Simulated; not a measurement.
# GeH₄O₂: molecular dynamics (part 1 of 4)

System: GeH₄O₂.
Method: RKS PBE/def2-SVP.

It belongs to a series of runs on one base structure; here: dynamics from the start. Figures and captions count atoms from 1; the log counts them from 0 in places.

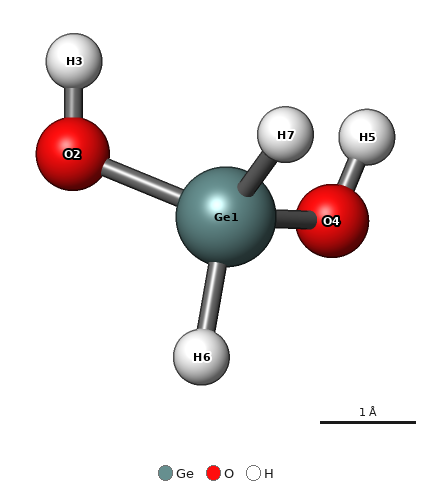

Figure 1. The starting structure (ball-and-stick view, seen at a tilt; atoms are numbered from 1 in the order of the input). Sticks mark near contacts. Bond lengths as drawn: Ge–H 1.54 to 1.56 Å, Ge–O 1.80 Å and H–O 0.97 Å.

The input:
```yaml
crystal:
  periodic: [false, false, false]
  atoms:
    - { symbol: Ge, position_ang: [-0.141165, 0.045816, -0.090673] }
    - { symbol: O, position_ang: [-0.34769, 0.222578, 1.687592] }
    - { symbol: H, position_ang: [-0.255863, -0.63234, 2.14665] }
    - { symbol: O, position_ang: [1.592542, -0.070531, -0.555812] }
    - { symbol: H, position_ang: [1.953273, -0.958918, -0.380549] }
    - { symbol: H, position_ang: [-0.614521, 1.385359, -0.677892] }
    - { symbol: H, position_ang: [-0.901476, -1.225464, -0.580115] }
basis:
  gaussian: { orbitals: def2-SVP }
hamiltonian:
  xc: pbe
md:
  timestep: 0.5
  n_steps: 250
  ensemble: nve
  temperature: 300.0
  initial_velocities: maxwell_boltzmann
  seed: 763444
```

Run as:
```bash
dft run input.yaml --threads 2 --pin off --max-ram 3072MiB --backend cpu --events-out ev --progress --plain --runs-dir out
```

The program's output:
```
Engine: dft, aarch64-unknown-linux-gnu
Functional definition: PBE
  parameter kappa = 0.804
  parameter beta = 0.06672455060314922
  exchange = pbe_x(kappa = kappa, mu = beta*pi^2/3)
  correlation = pbe_c(beta = beta)
869 factors; their error is unknown
mean field evaluation 1: about -60644.7990 eV, gradient 7.8e1 eV
mean field evaluation 2: about -60581.3439 eV, gradient 1.9e2 eV
mean field evaluation 4: about -60654.9022 eV, gradient 6.1e0 eV
mean field evaluation 8: about -60654.9929 eV, gradient 1.5e-1 eV
mean field evaluation 16: about -60654.9484 eV, gradient 7.9e-5 eV
mean field -60654.94844887 eV, -2229.0282420953 hartree, gradient 7.9e-5 eV, S^2 0.000000; 0 other end points of the search recorded, 0 dependent functions left out
the calculation of the forces begins
reference -60654.94847959 eV, -2229.0282432243 hartree; 26, 26 occupied and 54, 54 virtual orbitals, 869 factors
md step     0: t =     0.00 fs  T =   300.0 K  F+E_penalty+E_count = -60654.94844887 eV  E_kin = 0.193890 eV  conserved = -60654.75455887 eV  (24 SCF iters)
these checks for a lower state are left out or cut short: starts, cluster_reference, orbital_swaps, neighbouring_geometries, increment
869 factors; their error is unknown
mean field -60654.94264227 eV, -2229.0280287065 hartree, gradient 5.0e-5 eV, S^2 0.000000; 0 other end points of the search recorded, 0 dependent functions left out
the calculation of the forces begins
reference -60654.94267307 eV, -2229.0280298385 hartree; 26, 26 occupied and 54, 54 virtual orbitals, 869 factors
md step     1: t =     0.50 fs  T =   291.1 K  F+E_penalty+E_count = -60654.94264227 eV  E_kin = 0.188127 eV  conserved = -60654.75451539 eV  (25 SCF iters)
[... from here on the SCF iterations and repeated set-up lines of each step are left out, up to the last step ...]
md step     2: t =     1.00 fs  T =   266.1 K  F+E_penalty+E_count = -60654.92631858 eV  E_kin = 0.172011 eV  conserved = -60654.75430753 eV  (24 SCF iters)
md step     3: t =     1.50 fs  T =   230.5 K  F+E_penalty+E_count = -60654.90294152 eV  E_kin = 0.148949 eV  conserved = -60654.75399299 eV  (25 SCF iters)
md step     4: t =     2.00 fs  T =   191.8 K  F+E_penalty+E_count = -60654.87762754 eV  E_kin = 0.123975 eV  conserved = -60654.75365285 eV  (25 SCF iters)
md step     5: t =     2.50 fs  T =   158.5 K  F+E_penalty+E_count = -60654.85584026 eV  E_kin = 0.102466 eV  conserved = -60654.75337474 eV  (25 SCF iters)
md step     6: t =     3.00 fs  T =   137.4 K  F+E_penalty+E_count = -60654.84200393 eV  E_kin = 0.088772 eV  conserved = -60654.75323175 eV  (25 SCF iters)
md step     7: t =     3.50 fs  T =   131.7 K  F+E_penalty+E_count = -60654.83836649 eV  E_kin = 0.085106 eV  conserved = -60654.75326040 eV  (25 SCF iters)
md step     8: t =     4.00 fs  T =   140.8 K  F+E_penalty+E_count = -60654.84447099 eV  E_kin = 0.091031 eV  conserved = -60654.75344020 eV  (25 SCF iters)
md step     9: t =     4.50 fs  T =   160.6 K  F+E_penalty+E_count = -60654.85750863 eV  E_kin = 0.103814 eV  conserved = -60654.75369506 eV  (25 SCF iters)
md step    10: t =     5.00 fs  T =   185.0 K  F+E_penalty+E_count = -60654.87350205 eV  E_kin = 0.119577 eV  conserved = -60654.75392467 eV  (25 SCF iters)
md step    11: t =     5.50 fs  T =   208.5 K  F+E_penalty+E_count = -60654.88882554 eV  E_kin = 0.134770 eV  conserved = -60654.75405595 eV  (25 SCF iters)
md step    12: t =     6.00 fs  T =   227.8 K  F+E_penalty+E_count = -60654.90129080 eV  E_kin = 0.147205 eV  conserved = -60654.75408535 eV  (25 SCF iters)
md step    13: t =     6.50 fs  T =   241.6 K  F+E_penalty+E_count = -60654.91020603 eV  E_kin = 0.156134 eV  conserved = -60654.75407204 eV  (25 SCF iters)
md step    14: t =     7.00 fs  T =   249.8 K  F+E_penalty+E_count = -60654.91550674 eV  E_kin = 0.161421 eV  conserved = -60654.75408574 eV  (25 SCF iters)
md step    15: t =     7.50 fs  T =   251.6 K  F+E_penalty+E_count = -60654.91675083 eV  E_kin = 0.162606 eV  conserved = -60654.75414459 eV  (24 SCF iters)
md step    16: t =     8.00 fs  T =   245.5 K  F+E_penalty+E_count = -60654.91286731 eV  E_kin = 0.158664 eV  conserved = -60654.75420301 eV  (24 SCF iters)
md step    17: t =     8.50 fs  T =   230.0 K  F+E_penalty+E_count = -60654.90284990 eV  E_kin = 0.148659 eV  conserved = -60654.75419136 eV  (25 SCF iters)
md step    18: t =     9.00 fs  T =   205.4 K  F+E_penalty+E_count = -60654.88680011 eV  E_kin = 0.132728 eV  conserved = -60654.75407176 eV  (25 SCF iters)
md step    19: t =     9.50 fs  T =   174.3 K  F+E_penalty+E_count = -60654.86651938 eV  E_kin = 0.112659 eV  conserved = -60654.75386033 eV  (26 SCF iters)
md step    20: t =    10.00 fs  T =   141.9 K  F+E_penalty+E_count = -60654.84528994 eV  E_kin = 0.091681 eV  conserved = -60654.75360941 eV  (25 SCF iters)
md step    21: t =    10.50 fs  T =   114.0 K  F+E_penalty+E_count = -60654.82703486 eV  E_kin = 0.073647 eV  conserved = -60654.75338820 eV  (25 SCF iters)
md step    22: t =    11.00 fs  T =    95.9 K  F+E_penalty+E_count = -60654.81524933 eV  E_kin = 0.061997 eV  conserved = -60654.75325245 eV  (25 SCF iters)
md step    23: t =    11.50 fs  T =    91.1 K  F+E_penalty+E_count = -60654.81210224 eV  E_kin = 0.058871 eV  conserved = -60654.75323149 eV  (25 SCF iters)
md step    24: t =    12.00 fs  T =   100.0 K  F+E_penalty+E_count = -60654.81792999 eV  E_kin = 0.064602 eV  conserved = -60654.75332817 eV  (25 SCF iters)
md step    25: t =    12.50 fs  T =   120.2 K  F+E_penalty+E_count = -60654.83120222 eV  E_kin = 0.077688 eV  conserved = -60654.75351431 eV  (25 SCF iters)
md step    26: t =    13.00 fs  T =   147.4 K  F+E_penalty+E_count = -60654.84897955 eV  E_kin = 0.095242 eV  conserved = -60654.75373746 eV  (25 SCF iters)
md step    27: t =    13.50 fs  T =   176.1 K  F+E_penalty+E_count = -60654.86776461 eV  E_kin = 0.113832 eV  conserved = -60654.75393272 eV  (25 SCF iters)
md step    28: t =    14.00 fs  T =   201.9 K  F+E_penalty+E_count = -60654.88452198 eV  E_kin = 0.130476 eV  conserved = -60654.75404554 eV  (25 SCF iters)
md step    29: t =    14.50 fs  T =   221.9 K  F+E_penalty+E_count = -60654.89749184 eV  E_kin = 0.143422 eV  conserved = -60654.75406993 eV  (25 SCF iters)
md step    30: t =    15.00 fs  T =   235.6 K  F+E_penalty+E_count = -60654.90633260 eV  E_kin = 0.152288 eV  conserved = -60654.75404457 eV  (24 SCF iters)
md step    31: t =    15.50 fs  T =   243.6 K  F+E_penalty+E_count = -60654.91148733 eV  E_kin = 0.157447 eV  conserved = -60654.75403989 eV  (25 SCF iters)
md step    32: t =    16.00 fs  T =   246.1 K  F+E_penalty+E_count = -60654.91313107 eV  E_kin = 0.159033 eV  conserved = -60654.75409791 eV  (25 SCF iters)
md step    33: t =    16.50 fs  T =   241.9 K  F+E_penalty+E_count = -60654.91055139 eV  E_kin = 0.156362 eV  conserved = -60654.75418939 eV  (25 SCF iters)
md step    34: t =    17.00 fs  T =   229.5 K  F+E_penalty+E_count = -60654.90257315 eV  E_kin = 0.148343 eV  conserved = -60654.75422965 eV  (25 SCF iters)
md step    35: t =    17.50 fs  T =   208.4 K  F+E_penalty+E_count = -60654.88880375 eV  E_kin = 0.134663 eV  conserved = -60654.75414121 eV  (25 SCF iters)
md step    36: t =    18.00 fs  T =   180.8 K  F+E_penalty+E_count = -60654.87077711 eV  E_kin = 0.116864 eV  conserved = -60654.75391305 eV  (25 SCF iters)
md step    37: t =    18.50 fs  T =   152.4 K  F+E_penalty+E_count = -60654.85212566 eV  E_kin = 0.098516 eV  conserved = -60654.75360976 eV  (25 SCF iters)
md step    38: t =    19.00 fs  T =   130.4 K  F+E_penalty+E_count = -60654.83760388 eV  E_kin = 0.084265 eV  conserved = -60654.75333855 eV  (25 SCF iters)
md step    39: t =    19.50 fs  T =   121.1 K  F+E_penalty+E_count = -60654.83145959 eV  E_kin = 0.078263 eV  conserved = -60654.75319690 eV  (25 SCF iters)
md step    40: t =    20.00 fs  T =   127.9 K  F+E_penalty+E_count = -60654.83592464 eV  E_kin = 0.082690 eV  conserved = -60654.75323444 eV  (25 SCF iters)
md step    41: t =    20.50 fs  T =   150.0 K  F+E_penalty+E_count = -60654.85041763 eV  E_kin = 0.096976 eV  conserved = -60654.75344126 eV  (25 SCF iters)
md step    42: t =    21.00 fs  T =   182.4 K  F+E_penalty+E_count = -60654.87166820 eV  E_kin = 0.117911 eV  conserved = -60654.75375761 eV  (25 SCF iters)
md step    43: t =    21.50 fs  T =   217.4 K  F+E_penalty+E_count = -60654.89463069 eV  E_kin = 0.140534 eV  conserved = -60654.75409623 eV  (25 SCF iters)
md step    44: t =    22.00 fs  T =   246.8 K  F+E_penalty+E_count = -60654.91386535 eV  E_kin = 0.159502 eV  conserved = -60654.75436351 eV  (25 SCF iters)
md step    45: t =    22.50 fs  T =   263.9 K  F+E_penalty+E_count = -60654.92502620 eV  E_kin = 0.170543 eV  conserved = -60654.75448321 eV  (25 SCF iters)
md step    46: t =    23.00 fs  T =   265.6 K  F+E_penalty+E_count = -60654.92606974 eV  E_kin = 0.171648 eV  conserved = -60654.75442179 eV  (25 SCF iters)
md step    47: t =    23.50 fs  T =   253.1 K  F+E_penalty+E_count = -60654.91777919 eV  E_kin = 0.163570 eV  conserved = -60654.75420935 eV  (25 SCF iters)
md step    48: t =    24.00 fs  T =   231.1 K  F+E_penalty+E_count = -60654.90329005 eV  E_kin = 0.149352 eV  conserved = -60654.75393786 eV  (25 SCF iters)
md step    49: t =    24.50 fs  T =   205.7 K  F+E_penalty+E_count = -60654.88667314 eV  E_kin = 0.132952 eV  conserved = -60654.75372124 eV  (25 SCF iters)
md step    50: t =    25.00 fs  T =   181.9 K  F+E_penalty+E_count = -60654.87120915 eV  E_kin = 0.117578 eV  conserved = -60654.75363072 eV  (25 SCF iters)
md step    51: t =    25.50 fs  T =   161.9 K  F+E_penalty+E_count = -60654.85831334 eV  E_kin = 0.104662 eV  conserved = -60654.75365161 eV  (25 SCF iters)
md step    52: t =    26.00 fs  T =   145.4 K  F+E_penalty+E_count = -60654.84770606 eV  E_kin = 0.093996 eV  conserved = -60654.75371050 eV  (25 SCF iters)
md step    53: t =    26.50 fs  T =   131.2 K  F+E_penalty+E_count = -60654.83852038 eV  E_kin = 0.084793 eV  conserved = -60654.75372781 eV  (25 SCF iters)
md step    54: t =    27.00 fs  T =   118.9 K  F+E_penalty+E_count = -60654.83049895 eV  E_kin = 0.076827 eV  conserved = -60654.75367155 eV  (25 SCF iters)
md step    55: t =    27.50 fs  T =   109.8 K  F+E_penalty+E_count = -60654.82451906 eV  E_kin = 0.070959 eV  conserved = -60654.75356003 eV  (25 SCF iters)
md step    56: t =    28.00 fs  T =   106.5 K  F+E_penalty+E_count = -60654.82230516 eV  E_kin = 0.068858 eV  conserved = -60654.75344760 eV  (25 SCF iters)
md step    57: t =    28.50 fs  T =   111.7 K  F+E_penalty+E_count = -60654.82560777 eV  E_kin = 0.072216 eV  conserved = -60654.75339165 eV  (25 SCF iters)
md step    58: t =    29.00 fs  T =   126.7 K  F+E_penalty+E_count = -60654.83530277 eV  E_kin = 0.081870 eV  conserved = -60654.75343258 eV  (25 SCF iters)
md step    59: t =    29.50 fs  T =   150.3 K  F+E_penalty+E_count = -60654.85074659 eV  E_kin = 0.097163 eV  conserved = -60654.75358359 eV  (25 SCF iters)
md step    60: t =    30.00 fs  T =   179.1 K  F+E_penalty+E_count = -60654.86957692 eV  E_kin = 0.115754 eV  conserved = -60654.75382316 eV  (26 SCF iters)
md step    61: t =    30.50 fs  T =   207.3 K  F+E_penalty+E_count = -60654.88805153 eV  E_kin = 0.133951 eV  conserved = -60654.75410031 eV  (25 SCF iters)
md step    62: t =    31.00 fs  T =   228.3 K  F+E_penalty+E_count = -60654.90189431 eV  E_kin = 0.147555 eV  conserved = -60654.75433888 eV  (25 SCF iters)
md step    63: t =    31.50 fs  T =   236.8 K  F+E_penalty+E_count = -60654.90751378 eV  E_kin = 0.153057 eV  conserved = -60654.75445721 eV  (25 SCF iters)
md step    64: t =    32.00 fs  T =   230.3 K  F+E_penalty+E_count = -60654.90325462 eV  E_kin = 0.148852 eV  conserved = -60654.75440301 eV  (25 SCF iters)
md step    65: t =    32.50 fs  T =   210.4 K  F+E_penalty+E_count = -60654.89015998 eV  E_kin = 0.135973 eV  conserved = -60654.75418724 eV  (24 SCF iters)
md step    66: t =    33.00 fs  T =   182.4 K  F+E_penalty+E_count = -60654.87175605 eV  E_kin = 0.117866 eV  conserved = -60654.75389008 eV  (25 SCF iters)
md step    67: t =    33.50 fs  T =   153.4 K  F+E_penalty+E_count = -60654.85278996 eV  E_kin = 0.099164 eV  conserved = -60654.75362550 eV  (25 SCF iters)
md step    68: t =    34.00 fs  T =   130.0 K  F+E_penalty+E_count = -60654.83749067 eV  E_kin = 0.084015 eV  conserved = -60654.75347610 eV  (25 SCF iters)
md step    69: t =    34.50 fs  T =   115.8 K  F+E_penalty+E_count = -60654.82829551 eV  E_kin = 0.074841 eV  conserved = -60654.75345490 eV  (25 SCF iters)
md step    70: t =    35.00 fs  T =   111.6 K  F+E_penalty+E_count = -60654.82562645 eV  E_kin = 0.072108 eV  conserved = -60654.75351840 eV  (25 SCF iters)
md step    71: t =    35.50 fs  T =   115.9 K  F+E_penalty+E_count = -60654.82853996 eV  E_kin = 0.074930 eV  conserved = -60654.75360968 eV  (25 SCF iters)
md step    72: t =    36.00 fs  T =   126.7 K  F+E_penalty+E_count = -60654.83560612 eV  E_kin = 0.081914 eV  conserved = -60654.75369224 eV  (25 SCF iters)
md step    73: t =    36.50 fs  T =   141.9 K  F+E_penalty+E_count = -60654.84549193 eV  E_kin = 0.091736 eV  conserved = -60654.75375638 eV  (25 SCF iters)
md step    74: t =    37.00 fs  T =   159.8 K  F+E_penalty+E_count = -60654.85712074 eV  E_kin = 0.103310 eV  conserved = -60654.75381119 eV  (25 SCF iters)
md step    75: t =    37.50 fs  T =   179.0 K  F+E_penalty+E_count = -60654.86953641 eV  E_kin = 0.115665 eV  conserved = -60654.75387105 eV  (25 SCF iters)
md step    76: t =    38.00 fs  T =   197.6 K  F+E_penalty+E_count = -60654.88166706 eV  E_kin = 0.127719 eV  conserved = -60654.75394767 eV  (25 SCF iters)
md step    77: t =    38.50 fs  T =   213.7 K  F+E_penalty+E_count = -60654.89213639 eV  E_kin = 0.138092 eV  conserved = -60654.75404417 eV  (25 SCF iters)
md step    78: t =    39.00 fs  T =   224.5 K  F+E_penalty+E_count = -60654.89923895 eV  E_kin = 0.145091 eV  conserved = -60654.75414772 eV  (25 SCF iters)
md step    79: t =    39.50 fs  T =   227.4 K  F+E_penalty+E_count = -60654.90117495 eV  E_kin = 0.146948 eV  conserved = -60654.75422695 eV  (25 SCF iters)
md step    80: t =    40.00 fs  T =   220.2 K  F+E_penalty+E_count = -60654.89657155 eV  E_kin = 0.142333 eV  conserved = -60654.75423809 eV  (25 SCF iters)
md step    81: t =    40.50 fs  T =   202.8 K  F+E_penalty+E_count = -60654.88518241 eV  E_kin = 0.131038 eV  conserved = -60654.75414418 eV  (26 SCF iters)
md step    82: t =    41.00 fs  T =   177.2 K  F+E_penalty+E_count = -60654.86846167 eV  E_kin = 0.114524 eV  conserved = -60654.75393809 eV  (25 SCF iters)
md step    83: t =    41.50 fs  T =   148.4 K  F+E_penalty+E_count = -60654.84960406 eV  E_kin = 0.095932 eV  conserved = -60654.75367178 eV  (25 SCF iters)
md step    84: t =    42.00 fs  T =   122.7 K  F+E_penalty+E_count = -60654.83272909 eV  E_kin = 0.079290 eV  conserved = -60654.75343950 eV  (25 SCF iters)
md step    85: t =    42.50 fs  T =   105.4 K  F+E_penalty+E_count = -60654.82142054 eV  E_kin = 0.068089 eV  conserved = -60654.75333159 eV  (25 SCF iters)
md step    86: t =    43.00 fs  T =    99.0 K  F+E_penalty+E_count = -60654.81735711 eV  E_kin = 0.063981 eV  conserved = -60654.75337603 eV  (25 SCF iters)
md step    87: t =    43.50 fs  T =   102.7 K  F+E_penalty+E_count = -60654.81988494 eV  E_kin = 0.066361 eV  conserved = -60654.75352356 eV  (25 SCF iters)
md step    88: t =    44.00 fs  T =   113.1 K  F+E_penalty+E_count = -60654.82675888 eV  E_kin = 0.073075 eV  conserved = -60654.75368340 eV  (25 SCF iters)
md step    89: t =    44.50 fs  T =   126.4 K  F+E_penalty+E_count = -60654.83548881 eV  E_kin = 0.081701 eV  conserved = -60654.75378812 eV  (25 SCF iters)
md step    90: t =    45.00 fs  T =   140.2 K  F+E_penalty+E_count = -60654.84440216 eV  E_kin = 0.090581 eV  conserved = -60654.75382080 eV  (25 SCF iters)
md step    91: t =    45.50 fs  T =   153.4 K  F+E_penalty+E_count = -60654.85294271 eV  E_kin = 0.099132 eV  conserved = -60654.75381033 eV  (25 SCF iters)
md step    92: t =    46.00 fs  T =   166.3 K  F+E_penalty+E_count = -60654.86126276 eV  E_kin = 0.107461 eV  conserved = -60654.75380192 eV  (25 SCF iters)
md step    93: t =    46.50 fs  T =   179.0 K  F+E_penalty+E_count = -60654.86951711 eV  E_kin = 0.115680 eV  conserved = -60654.75383731 eV  (25 SCF iters)
md step    94: t =    47.00 fs  T =   190.8 K  F+E_penalty+E_count = -60654.87723954 eV  E_kin = 0.123311 eV  conserved = -60654.75392875 eV  (25 SCF iters)
md step    95: t =    47.50 fs  T =   199.7 K  F+E_penalty+E_count = -60654.88310317 eV  E_kin = 0.129038 eV  conserved = -60654.75406491 eV  (25 SCF iters)
md step    96: t =    48.00 fs  T =   202.6 K  F+E_penalty+E_count = -60654.88512598 eV  E_kin = 0.130923 eV  conserved = -60654.75420251 eV  (25 SCF iters)
md step    97: t =    48.50 fs  T =   196.6 K  F+E_penalty+E_count = -60654.88132961 eV  E_kin = 0.127048 eV  conserved = -60654.75428182 eV  (25 SCF iters)
md step    98: t =    49.00 fs  T =   180.1 K  F+E_penalty+E_count = -60654.87066930 eV  E_kin = 0.116425 eV  conserved = -60654.75424384 eV  (25 SCF iters)
md step    99: t =    49.50 fs  T =   154.5 K  F+E_penalty+E_count = -60654.85393213 eV  E_kin = 0.099873 eV  conserved = -60654.75405924 eV  (25 SCF iters)
md step   100: t =    50.00 fs  T =   124.4 K  F+E_penalty+E_count = -60654.83415446 eV  E_kin = 0.080396 eV  conserved = -60654.75375833 eV  (25 SCF iters)
md step   101: t =    50.50 fs  T =    97.0 K  F+E_penalty+E_count = -60654.81612061 eV  E_kin = 0.062683 eV  conserved = -60654.75343739 eV  (25 SCF iters)
md step   102: t =    51.00 fs  T =    79.9 K  F+E_penalty+E_count = -60654.80485034 eV  E_kin = 0.051622 eV  conserved = -60654.75322803 eV  (25 SCF iters)
md step   103: t =    51.50 fs  T =    77.9 K  F+E_penalty+E_count = -60654.80359595 eV  E_kin = 0.050370 eV  conserved = -60654.75322555 eV  (25 SCF iters)
md step   104: t =    52.00 fs  T =    91.3 K  F+E_penalty+E_count = -60654.81240427 eV  E_kin = 0.058976 eV  conserved = -60654.75342852 eV  (25 SCF iters)
md step   105: t =    52.50 fs  T =   115.1 K  F+E_penalty+E_count = -60654.82812916 eV  E_kin = 0.074389 eV  conserved = -60654.75374045 eV  (25 SCF iters)
md step   106: t =    53.00 fs  T =   142.1 K  F+E_penalty+E_count = -60654.84588616 eV  E_kin = 0.091857 eV  conserved = -60654.75402962 eV  (25 SCF iters)
md step   107: t =    53.50 fs  T =   165.3 K  F+E_penalty+E_count = -60654.86105644 eV  E_kin = 0.106855 eV  conserved = -60654.75420131 eV  (25 SCF iters)
md step   108: t =    54.00 fs  T =   180.3 K  F+E_penalty+E_count = -60654.87077253 eV  E_kin = 0.116542 eV  conserved = -60654.75423022 eV  (25 SCF iters)
md step   109: t =    54.50 fs  T =   186.0 K  F+E_penalty+E_count = -60654.87436337 eV  E_kin = 0.120214 eV  conserved = -60654.75414954 eV  (25 SCF iters)
md step   110: t =    55.00 fs  T =   183.9 K  F+E_penalty+E_count = -60654.87288748 eV  E_kin = 0.118868 eV  conserved = -60654.75401944 eV  (25 SCF iters)
md step   111: t =    55.50 fs  T =   176.9 K  F+E_penalty+E_count = -60654.86821503 eV  E_kin = 0.114317 eV  conserved = -60654.75389852 eV  (25 SCF iters)
md step   112: t =    56.00 fs  T =   167.5 K  F+E_penalty+E_count = -60654.86210842 eV  E_kin = 0.108282 eV  conserved = -60654.75382638 eV  (25 SCF iters)
md step   113: t =    56.50 fs  T =   157.5 K  F+E_penalty+E_count = -60654.85559479 eV  E_kin = 0.101778 eV  conserved = -60654.75381633 eV  (25 SCF iters)
md step   114: t =    57.00 fs  T =   146.9 K  F+E_penalty+E_count = -60654.84876819 eV  E_kin = 0.094918 eV  conserved = -60654.75385024 eV  (25 SCF iters)
md step   115: t =    57.50 fs  T =   134.9 K  F+E_penalty+E_count = -60654.84106399 eV  E_kin = 0.087176 eV  conserved = -60654.75388814 eV  (25 SCF iters)
md step   116: t =    58.00 fs  T =   120.7 K  F+E_penalty+E_count = -60654.83190714 eV  E_kin = 0.078030 eV  conserved = -60654.75387704 eV  (25 SCF iters)
md step   117: t =    58.50 fs  T =   104.8 K  F+E_penalty+E_count = -60654.82151857 eV  E_kin = 0.067738 eV  conserved = -60654.75378009 eV  (25 SCF iters)
md step   118: t =    59.00 fs  T =    89.5 K  F+E_penalty+E_count = -60654.81145990 eV  E_kin = 0.057855 eV  conserved = -60654.75360488 eV  (25 SCF iters)
md step   119: t =    59.50 fs  T =    79.0 K  F+E_penalty+E_count = -60654.80447658 eV  E_kin = 0.051060 eV  conserved = -60654.75341621 eV  (25 SCF iters)
md step   120: t =    60.00 fs  T =    77.6 K  F+E_penalty+E_count = -60654.80347570 eV  E_kin = 0.050163 eV  conserved = -60654.75331243 eV  (25 SCF iters)
```

Time and hardware: the PBE/def2-SVP dynamics run behind this (7 atoms in its input) needed 4 min of wall time on 2 threads of Arm Neoverse V1, with a peak memory of 0.14 GiB. The host was shared, so the time is rough. The program was a development build.
